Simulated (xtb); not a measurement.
**Energy and gradient calculation of CuAsH3Cl**

CuAsH3Cl (Cu(AsH3)Cl), SMILES [Cl][Cu]<-[AsH3], computed with GFN2-xTB (xtb 6.7.1).

The geometry was optimised with GFN2-xTB.

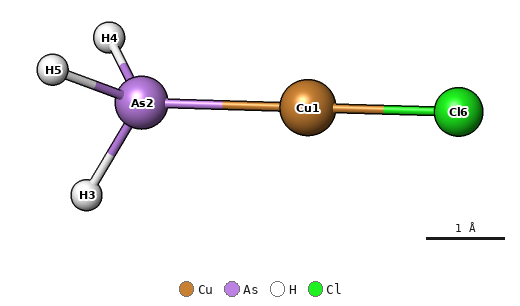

The structure (ball-and-stick view, seen at a tilt; atoms are numbered from 1 in the order of the input). Sticks mark near contacts. Bond lengths as drawn: As–Cu 2.29 Å, As–H 1.48 Å and Cl–Cu 2.07 Å.

Input (mol.xyz)
```
6

Cu     0.00035000     0.01273600    -1.58364300
As     0.00006500    -0.00731400     0.70383300
H      0.78241900    -0.98004800     1.50511300
H     -1.22865900    -0.20769400     1.51031900
H      0.44564300     1.14772100     1.52091400
Cl     0.00019100     0.03459800    -3.65654700
```

File xcontrol
```
$chrg 0
$spin 0
$end
```

Hardware: 1 thread of Intel Xeon @ 2.70GHz, 189 GiB of memory available, shared host.

Run as:
```bash
xtb mol.xyz --acc 0.01 --input xcontrol --grad > run.log
```

The program's output
```
* xtb version 6.7.1
   ID    Z sym.   atoms
    1   29 Cu     1
    2   33 As     2
    3    1 H      3-5
    4   17 Cl     6

           -------------------------------------------------
          |                Calculation Setup                |
           -------------------------------------------------

          program call               : xtb mol.xyz --acc 0.01 --input xcontrol --grad
          coordinate file            : mol.xyz
          omp threads                :                     1

           -------------------------------------------------
          |                 G F N 2 - x T B                 |
           -------------------------------------------------

      * Hamiltonian:
        H0-scaling (s, p, d)           1.850000    2.230000    2.230000
        zeta-weighting                 0.500000
      * Dispersion:
        s8                             2.700000
        a1                             0.520000
        a2                             5.000000
        s9                             5.000000
      * Repulsion:
        kExp                           1.500000    1.000000
        rExp                           1.000000
      * Coulomb:
        alpha                          2.000000
        third order                    shell-resolved
        anisotropic                    true
        a3                             3.000000
        a5                             4.000000
        cn-shift                       1.200000
        cn-exp                         4.000000
        max-rad                        5.000000

          ...................................................
          :                      SETUP                      :
          :.................................................:
          :  # basis functions                  33          :
          :  # atomic orbitals                  30          :
          :  # shells                           12          :
          :  # electrons                        26          :
          :  max. iterations                   250          :
          :  Hamiltonian                  GFN2-xTB          :
          :  restarted?                      false          :
          :  GBSA solvation                  false          :
          :  PC potential                    false          :
          :  electronic temp.          300.0000000     K    :
          :  accuracy                    0.0100000          :
          :  -> integral cutoff          0.4500000E+02      :
          :  -> integral neglect         0.1000000E-09      :
          :  -> SCF convergence          0.1000000E-07 Eh   :
          :  -> wf. convergence          0.1000000E-05 e    :
          :  Broyden damping             0.4000000          :
          :  net charge                          0          :
          :  unpaired electrons                  0          :
          ...................................................

 iter      E             dE          RMSdq      gap      omega  full diag
   1    -12.3708686 -0.123709E+02  0.780E+00    5.17       0.0  T
   2    -12.3839730 -0.131044E-01  0.476E+00    4.25       1.0  T
   3    -12.3848475 -0.874533E-03  0.876E-01    3.50       1.0  T
   4    -12.3850452 -0.197711E-03  0.497E-01    3.56       1.0  T
   5    -12.3850898 -0.445716E-04  0.236E-01    3.63       1.0  T
   6    -12.3851374 -0.475411E-04  0.101E-01    3.67       1.0  T
   7    -12.3851480 -0.106816E-04  0.605E-02    3.62       1.0  T
   8    -12.3851523 -0.427471E-05  0.468E-02    3.62       1.0  T
   9    -12.3851565 -0.421138E-05  0.184E-02    3.62       2.2  T
  10    -12.3851566 -0.909561E-07  0.118E-02    3.62       3.4  T
  11    -12.3851568 -0.227430E-06  0.311E-03    3.62      13.1  T
  12    -12.3851568 -0.665384E-09  0.198E-03    3.62      20.6  T
  13    -12.3851568 -0.470235E-08  0.149E-04    3.62     274.9  T
  14    -12.3851568 -0.128200E-10  0.276E-05    3.62    1481.1  T
  15    -12.3851568 -0.282441E-12  0.438E-06    3.62    9329.8  T
  16    -12.3851568 -0.284217E-13  0.350E-07    3.62  100000.0  T

   *** convergence criteria satisfied after 16 iterations ***

         #    Occupation            Energy/Eh            Energy/eV
      -------------------------------------------------------------
         1        2.0000           -0.9904217             -26.9507
       ...           ...                  ...                  ...
         7        2.0000           -0.3895673             -10.6007
         8        2.0000           -0.3895666             -10.6006
         9        2.0000           -0.3768185             -10.2538
        10        2.0000           -0.3768182             -10.2537
        11        2.0000           -0.3752666             -10.2115
        12        2.0000           -0.3630848              -9.8800
        13        2.0000           -0.3630843              -9.8800 (HOMO)
        14                         -0.2300650              -6.2604 (LUMO)
        15                         -0.2300319              -6.2595
        16                         -0.1061054              -2.8873
        17                         -0.0862726              -2.3476
        18                         -0.0862715              -2.3476
       ...                                ...                  ...
        30                          0.9777853              26.6069
      -------------------------------------------------------------
                  HL-Gap            0.1330194 Eh            3.6196 eV
             Fermi-level           -0.2965746 Eh           -8.0702 eV

 SCC (total)                   0 d,  0 h,  0 min,  0.006 sec
 SCC setup                      ...        0 min,  0.000 sec (  1.653%)
 Dispersion                     ...        0 min,  0.000 sec (  0.419%)
 classical contributions        ...        0 min,  0.000 sec (  0.231%)
 integral evaluation            ...        0 min,  0.001 sec ( 16.803%)
 iterations                     ...        0 min,  0.003 sec ( 56.936%)
 molecular gradient             ...        0 min,  0.001 sec ( 22.649%)
 printout                       ...        0 min,  0.000 sec (  1.162%)

         :::::::::::::::::::::::::::::::::::::::::::::::::::::
         ::                     SUMMARY                     ::
         :::::::::::::::::::::::::::::::::::::::::::::::::::::
         :: total energy             -12.359639622144 Eh    ::
         :: gradient norm              0.000036478548 Eh/a0 ::
         :: HOMO-LUMO gap              3.619641019245 eV    ::
         ::.................................................::
         :: SCC energy               -12.385156387305 Eh    ::
         :: -> isotropic ES            0.037155400972 Eh    ::
         :: -> anisotropic ES          0.001283868181 Eh    ::
         :: -> anisotropic XC         -0.002197275011 Eh    ::
         :: -> dispersion             -0.003243128606 Eh    ::
         :: repulsion energy           0.025516765162 Eh    ::
         :: add. restraining           0.000000000000 Eh    ::
         :: total charge               0.000000000000 e     ::
         :::::::::::::::::::::::::::::::::::::::::::::::::::::

           -------------------------------------------------
          |                Property Printout                |
           -------------------------------------------------

    * Orbital Energies and Occupations

         #    Occupation            Energy/Eh            Energy/eV
      -------------------------------------------------------------
         1        2.0000           -0.9904217             -26.9507
         2        2.0000           -0.6846913             -18.6314
         3        2.0000           -0.5118283             -13.9276
         4        2.0000           -0.5118180             -13.9273
         5        2.0000           -0.4950437             -13.4708
         6        2.0000           -0.4054402             -11.0326
         7        2.0000           -0.3895673             -10.6007
         8        2.0000           -0.3895666             -10.6006
         9        2.0000           -0.3768185             -10.2538
        10        2.0000           -0.3768182             -10.2537
        11        2.0000           -0.3752666             -10.2115
        12        2.0000           -0.3630848              -9.8800
        13        2.0000           -0.3630843              -9.8800 (HOMO)
        14                         -0.2300650              -6.2604 (LUMO)
        15                         -0.2300319              -6.2595
        16                         -0.1061054              -2.8873
        17                         -0.0862726              -2.3476
        18                         -0.0862715              -2.3476
        19                          0.0037154               0.1011
        20                          0.0038436               0.1046
        21                          0.0995963               2.7102
        22                          0.1099018               2.9906
        23                          0.1099018               2.9906
        24                          0.1149346               3.1275
       ...                                ...                  ...
        30                          0.9777853              26.6069
      -------------------------------------------------------------
                  HL-Gap            0.1330194 Eh            3.6196 eV
             Fermi-level           -0.2965746 Eh           -8.0702 eV

     #   Z          covCN         q      C6AA      α(0)
     1  29 Cu       1.726     0.273   144.974    27.417
     2  33 As       3.846     0.127   210.526    26.588
     3   1 H        0.973     0.044     2.386     2.414
     4   1 H        0.973     0.044     2.386     2.414
     5   1 H        0.973     0.044     2.387     2.414
     6  17 Cl       0.800    -0.533   116.840    16.535

 Mol. C6AA /au·bohr⁶  :       1733.325623
 Mol. C8AA /au·bohr⁸  :     102157.674360
 Mol. α(0) /au        :         77.782236

Wiberg/Mayer (AO) data.
largest (>0.10) Wiberg bond orders for each atom

 ---------------------------------------------------------------------------
     #   Z sym  total        # sym  WBO       # sym  WBO       # sym  WBO
 ---------------------------------------------------------------------------
     1  29 Cu   1.412 --     6 Cl   0.730     2 As   0.593
     2  33 As   3.493 --     5 H    0.951     4 H    0.951     3 H    0.951
                             1 Cu   0.593
     3   1 H    0.997 --     2 As   0.951
     4   1 H    0.997 --     2 As   0.951
     5   1 H    0.997 --     2 As   0.951
     6  17 Cl   0.777 --     1 Cu   0.730
 ---------------------------------------------------------------------------

Topologies differ in total number of bonds
Writing topology from bond orders to xtbtopo.mol

molecular dipole:
                 x           y           z       tot (Debye)
 q only:       -0.000      -0.034       3.417
   full:        0.000      -0.035       3.498       8.892
molecular quadrupole (traceless):
                xx          xy          yy          xz          yz          zz
 q only:       11.038      -0.000      11.035       0.001       0.318     -22.073
  q+dip:       12.213      -0.000      12.209       0.001       0.355     -24.422
   full:       13.155      -0.000      13.151       0.001       0.380     -26.306

           -------------------------------------------------
          | TOTAL ENERGY              -12.359639622144 Eh   |
          | GRADIENT NORM               0.000036478548 Eh/α |
          | HOMO-LUMO GAP               3.619641019245 eV   |
           -------------------------------------------------

------------------------------------------------------------------------
------------------------------------------------------------------------
 total:
 *  cpu-time:     0 d,  0 h,  0 min,  0.020 sec
 * ratio c/w:     0.999 speedup
 SCF:
 *  cpu-time:     0 d,  0 h,  0 min,  0.006 sec
 * ratio c/w:     0.997 speedup
```

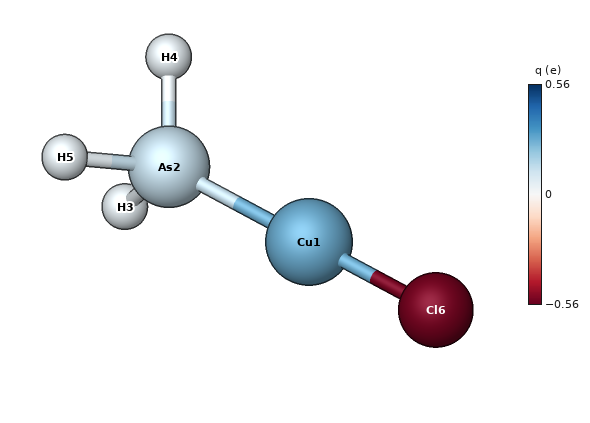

Mulliken charges, as the colour of each atom (ball-and-stick view, seen at a tilt; atoms are numbered from 1 in the order of the input). By element: Cu +0.27, As +0.13, H +0.04 and Cl −0.53 e.

Summary

```json
{"quantity": "outcome", "value": "converged"}
{"quantity": "electrons treated", "value": "26"}
{"quantity": "total energy", "value": "−12.359640 hartree"}
{"quantity": "dispersion energy", "value": "−0.003243 hartree"}
{"quantity": "basis functions", "value": "33"}
{"quantity": "largest force", "value": "0.001 eV/Å"}
{"quantity": "HOMO", "value": "−9.88 eV"}
{"quantity": "LUMO", "value": "−6.26 eV"}
{"quantity": "dipole moment", "value": "8.89 D"}
{"quantity": "peak memory", "value": "0.073 GiB"}
```

Notes

Settings chosen away from the usual ones: method = gfn2-xtb; task = gradient; x = {"accuracy": 0.01}; geo = {"prev": "A"}.
